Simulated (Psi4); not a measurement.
C₂H₂F₂: polarizability calculation

C₂H₂F₂, SMILES C=C(F)F, computed with HF/def2-TZVP, RHF (Psi4 1.11).

The geometry comes from this level: PBE0-D4/def2-TZVP.

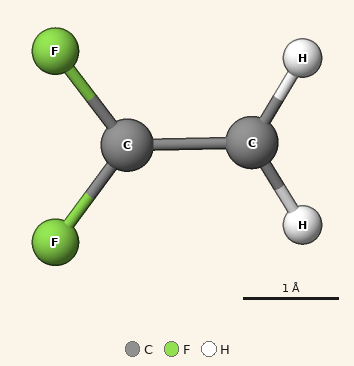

**Figure 1.** The structure as given in the input (ball-and-stick view, seen at a tilt).

**Input file (calc.in)**
```
memory 1600 MB

molecule {
  0 1
  C     -0.115900     0.471000    -0.544400
  C      0.105000    -0.394600     0.420100
  F     -0.454900    -0.363600     1.607600
  F      0.919200    -1.422100     0.343000
  H      0.394200     0.360600    -1.488400
  H     -0.805600     1.284800    -0.384200
  symmetry c1
}

set globals {
  basis def2-TZVP
  puream true
  scf_type pk
}

energy_value, wavefunction = properties("hf", properties=['dipole_polarizabilities'], return_wfn=True)
print_variables()
```

Command:
```bash
psi4 -i calc.in -o calc.out -n 1
```

**Output**
```
Psi4 1.11 release

   => Loading Basis Set <=

    Name: DEF2-TZVP
    Role: ORBITAL
    Keyword: BASIS

         ---------------------------------------------------------
                                   SCF
                              RHF Reference
                        1 Threads,   1525 MiB Core
         ---------------------------------------------------------

  ==> Geometry <==

    Molecular point group: c1
    Full point group: C1

    Geometry (in Angstrom), charge = 0, multiplicity = 1:

       Center              X                  Y                   Z               Mass
    ------------   -----------------  -----------------  -----------------  -----------------
         C           -0.245180140724     0.960754260150    -1.070538722887    12.000000000000
         C           -0.024280140724     0.095154260150    -0.106038722887    12.000000000000
         F           -0.584180140724     0.126154260150     1.081461277113    18.998403162730
         F            0.789919859276    -0.932345739850    -0.183138722887    18.998403162730
         H            0.264919859276     0.850354260150    -2.014538722887     1.007825032230
         H           -0.934880140724     1.774554260150    -0.910338722887     1.007825032230

  Running in c1 symmetry.

  Rotational constants: A =      0.37017  B =      0.35082  C =      0.18012 [cm^-1]
  Rotational constants: A =  11097.35410  B =  10517.30964  C =   5399.77446 [MHz]
  Nuclear repulsion =  118.253191627133290

  Charge       = 0
  Multiplicity = 1
  Electrons    = 32
  Nalpha       = 16
  Nbeta        = 16

  ==> Algorithm <==

  SCF Algorithm Type is PK.
  DIIS enabled.
  MOM disabled.
  Fractional occupation disabled.
  Guess Type is SAD.
  Energy threshold   = 1.00e-06
  Density threshold  = 1.00e-06
  Integral threshold = 1.00e-12

  ==> Primary Basis <==

  Basis Set: DEF2-TZVP
    Blend: DEF2-TZVP
    Number of shells: 52
    Number of basis functions: 136
    Number of Cartesian functions: 156
    Spherical Harmonics?: true
    Max angular momentum: 3

  ==> Integral Setup <==

  Using in-core PK algorithm.
   Calculation information:
      Number of atoms:                   6
      Number of AO shells:              52
      Number of primitives:             92
      Number of atomic orbitals:       156
      Number of basis functions:       136

      Integral cutoff                 1.00e-12
      Number of threads:                 1

  Performing in-core PK
  Using 86797172 doubles for integral storage.
  We computed 868537 shell quartets total.
  Whereas there are 950131 unique shell quartets.

  ==> DiskJK: Disk-Based J/K Matrices <==

    J tasked:                  Yes
    K tasked:                  Yes
    wK tasked:                  No
    Memory [MiB]:             1144
    Schwarz Cutoff:          1E-12

  Minimum eigenvalue in the overlap matrix is 1.5552759701E-04.
  Reciprocal condition number of the overlap matrix is 2.2963295284E-05.
    Using symmetric orthogonalization.

  ==> Pre-Iterations <==

  SCF Guess: Superposition of Atomic Densities via on-the-fly atomic UHF (no occupation information).

   -------------------------
    Irrep   Nso     Nmo
   -------------------------
     A        136     136
   -------------------------
    Total     136     136
   -------------------------

  ==> Iterations <==

                        Total Energy        Delta E     RMS |[F,P]|

   @RHF iter SAD:  -275.18629553822012   -2.75186e+02   0.00000e+00
   @RHF iter   1:  -275.75715529850942   -5.70860e-01   3.55808e-03 ADIIS/DIIS
   @RHF iter   2:  -275.83738016473944   -8.02249e-02   1.89412e-03 ADIIS/DIIS
   @RHF iter   3:  -275.86226736674382   -2.48872e-02   2.74450e-04 ADIIS/DIIS
   @RHF iter   4:  -275.86359508200661   -1.32772e-03   1.01621e-04 ADIIS/DIIS
   @RHF iter   5:  -275.86374336469953   -1.48283e-04   3.20373e-05 DIIS
   @RHF iter   6:  -275.86376177913837   -1.84144e-05   1.19508e-05 DIIS
   @RHF iter   7:  -275.86376458342079   -2.80428e-06   5.12312e-06 DIIS
   @RHF iter   8:  -275.86376508366442   -5.00244e-07   1.10587e-06 DIIS
   @RHF iter   9:  -275.86376511498372   -3.13193e-08   2.20044e-07 DIIS
  Energy and wave function converged.

  ==> Post-Iterations <==

    Orbital Energies [Eh]
    ---------------------

    Doubly Occupied:

       1A    -26.345548     2A    -26.345524     3A    -11.425712
       4A    -11.240866     5A     -1.708305     6A     -1.641199
       7A     -1.072420     8A     -0.889385     9A     -0.807114
      10A     -0.766832    11A     -0.753812    12A     -0.691849
      13A     -0.669532    14A     -0.638512    15A     -0.597501
      16A     -0.393061

    Virtual:

      17A      0.166417    18A      0.172281    19A      0.200340
      20A      0.219267    21A      0.277335    22A      0.281419
      23A      0.324270    24A      0.353178    25A      0.421351
      26A      0.423661    27A      0.486298    28A      0.497952
      29A      0.507452    30A      0.612410    31A      0.657156
      32A      0.695651    33A      0.710590    34A      0.773158
      35A      0.799939    36A      0.834103    37A      0.849516
      38A      0.869032    39A      0.869063    40A      0.946114
      41A      0.994221    42A      1.095481    43A      1.112396
      44A      1.118108    45A      1.173788    46A      1.235171
      47A      1.283975    48A      1.352249    49A      1.424431
      50A      1.614382    51A      1.656048    52A      1.680934
      53A      1.817961    54A      1.831513    55A      1.843090
      56A      1.998360    57A      2.026692    58A      2.052258
      59A      2.132935    60A      2.192075    61A      2.240168
      62A      2.257881    63A      2.264081    64A      2.441247
      65A      2.532146    66A      2.590349    67A      2.630563
      68A      2.696263    69A      2.701063    70A      2.705864
      71A      2.770456    72A      2.827513    73A      2.879783
      74A      2.913337    75A      2.941577    76A      3.037744
      77A      3.085504    78A      3.125610    79A      3.203111
      80A      3.274228    81A      3.357861    82A      3.377013
      83A      3.407014    84A      3.408843    85A      3.414267
      86A      3.469116    87A      3.565513    88A      3.651616
      89A      3.666852    90A      3.676509    91A      3.727343
      92A      3.777360    93A      3.938695    94A      4.139863
      95A      4.148056    96A      4.198179    97A      4.261902
      98A      4.309741    99A      4.335048   100A      4.335088
     101A      4.467781   102A      4.649092   103A      4.672838
     104A      4.924799   105A      5.016068   106A      5.071489
     107A      5.653111   108A      5.712294   109A      7.343072
     110A      7.351750   111A      7.357288   112A      7.358124
     113A      7.360006   114A      7.465594   115A      7.499841
     116A      7.573957   117A      7.672388   118A      7.697408
     119A      7.873016   120A      7.893810   121A      8.015217
     122A      8.389613   123A      8.862785   124A      8.959532
     125A      8.995890   126A      9.002222   127A      9.346121
     128A      9.362838   129A      9.477938   130A      9.540326
     131A      9.572715   132A      9.591716   133A     23.261384
     134A     24.110582   135A     58.847422   136A     59.027968

    Final Occupation by Irrep:
              A
    DOCC [    16 ]
    NA   [    16 ]
    NB   [    16 ]

  @RHF Final Energy:  -275.86376511498372

   => Energetics <=

    Nuclear Repulsion Energy =            118.2531916271332904
    One-Electron Energy =                -616.2595707261118605
    Two-Electron Energy =                 222.1426139839948348
    Total Energy =                       -275.8637651149837211

Computation Completed

Properties will be evaluated at   0.000000,   0.000000,   0.000000 [a0]

Properties computed using the HF density matrix

 Multipole Moments:

 ------------------------------------------------------------------------------------
     Multipole            Electronic (a.u.)      Nuclear  (a.u.)        Total (a.u.)
 ------------------------------------------------------------------------------------

 L = 1.  Multiply by 2.5417464519 to convert [e a0] to [Debye]
 Dipole X            :          0.7290785           -0.8221528           -0.0930743
 Dipole Y            :         -2.8566775            3.2212958            0.3646183
 Dipole Z            :          3.1831050           -3.5894198           -0.4063147
 Magnitude           :                                                    0.5538059

 ------------------------------------------------------------------------------------

         ---------------------------------------------------------
                       CPSCF Linear Response Solver
         ---------------------------------------------------------

   ==> Requested Responses <==

    Dipole polarizabilities

   ==> Coupled-Perturbed RHF Solver <==

    Maxiter             =         100
    Convergence         =   1.000E-06
    Number of equations =           3
   -----------------------------------------------------
     Iter   Residual RMS      Max RMS  Remain  Time [s]
   -----------------------------------------------------
    Guess      2.052e+00    2.076e+00       3         2
        1      7.627e-01    8.518e-01       3         4
        2      2.529e-01    2.667e-01       3         5
        3      7.917e-02    8.971e-02       3         6
        4      2.723e-02    3.384e-02       3         7
        5      9.946e-03    1.262e-02       3         9
        6      2.516e-03    2.850e-03       3        10
        7      7.052e-04    8.076e-04       3        12
        8      1.580e-04    1.877e-04       3        13
        9      5.729e-05    6.915e-05       3        14
       10      1.656e-05    1.944e-05       3        15
       11      4.409e-06    5.092e-06       3        16
       12      9.794e-07    1.036e-06       2        18
       13      4.220e-07    2.049e-07       0        18
   -----------------------------------------------------

    Solver has converged.

   ==> Response Properties <==

    => Dipole polarizabilities <=

              X          Y          Z
    ----- ---------- ---------- ----------
      X     19.96244   -3.20093    0.16331
      Y     -3.20093   25.51074   -6.18353
      Z      0.16331   -6.18353   27.63016

	total time  =         27 seconds =       0.45 minutes

  Variable Map:
  ----------------------------------------------------------------------------
  "CURRENT ENERGY"           =>    -275.863765114984
  "CURRENT REFERENCE ENERGY" =>    -275.863765114984
  "DD SOLVATION ENERGY"      =>       0.000000000000
  "DIPOLE POLARIZABILITY XX" =>      19.962441311662
  "DIPOLE POLARIZABILITY XY" =>      -3.200931447499
  "DIPOLE POLARIZABILITY XZ" =>       0.163313241214
  "DIPOLE POLARIZABILITY YX" =>      -3.200932216143
  "DIPOLE POLARIZABILITY YY" =>      25.510741355291
  "DIPOLE POLARIZABILITY YZ" =>      -6.183533000937
  "DIPOLE POLARIZABILITY ZX" =>       0.163311481551
  "DIPOLE POLARIZABILITY ZY" =>      -6.183533195652
  "DIPOLE POLARIZABILITY ZZ" =>      27.630162041894
  "HF KINETIC ENERGY"        =>     275.643994568949
  "HF POTENTIAL ENERGY"      =>    -551.507759683932
  "HF TOTAL ENERGY"          =>    -275.863765114984
  "HF VIRIAL RATIO"          =>       2.000797298510
  "NUCLEAR REPULSION ENERGY" =>     118.253191627133
  "ONE-ELECTRON ENERGY"      =>    -616.259570726112
  "PCM POLARIZATION ENERGY"  =>       0.000000000000
  "PE ENERGY"                =>       0.000000000000
  "SCF ITERATION ENERGY"     =>    -275.863765114984
  "SCF ITERATIONS"           =>       9.000000000000
  "SCF TOTAL ENERGY"         =>    -275.863765114984
  "TWO-ELECTRON ENERGY"      =>     222.142613983995

  Array Variable Map:
  ----------------------------------------------------------------------------
  "HF DIPOLE"                =>      -0.093074264671 ... -0.406314717104 1 by 3
  "SCF DIPOLE"               =>      -0.093074264671 ... -0.406314717104 1 by 3
  "SCF TOTAL ENERGIES"       =>    -275.186295538220 ... -275.863765114984 1 by 10

    Psi4 run time: 0:00:28.02
```

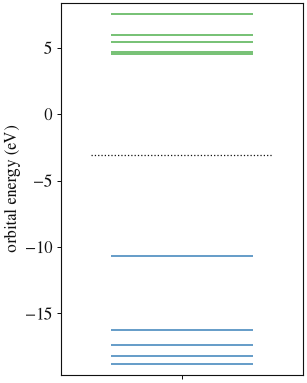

**Figure 2.** Orbital energies near the frontier; the dotted line parts filled from empty levels, and levels within 0.02 eV of each other stand side by side. Highest filled −10.70 eV, lowest empty 4.53 eV, 15.23 eV apart.

**Results in brief**

```json
{"quantity": "outcome", "value": "converged"}
{"quantity": "total energy", "value": "−275.863765 hartree"}
{"quantity": "basis functions", "value": "136"}
{"quantity": "HOMO", "value": "−10.70 eV"}
{"quantity": "LUMO", "value": "4.53 eV"}
{"quantity": "dipole moment", "value": "1.41 D"}
{"quantity": "hardware", "value": "1 thread of Intel Xeon (Sapphire Rapids), 64 GiB of memory available, shared host"}
{"quantity": "wall time", "value": "29 s"}
{"quantity": "peak memory", "value": "0.84 GiB"}
```
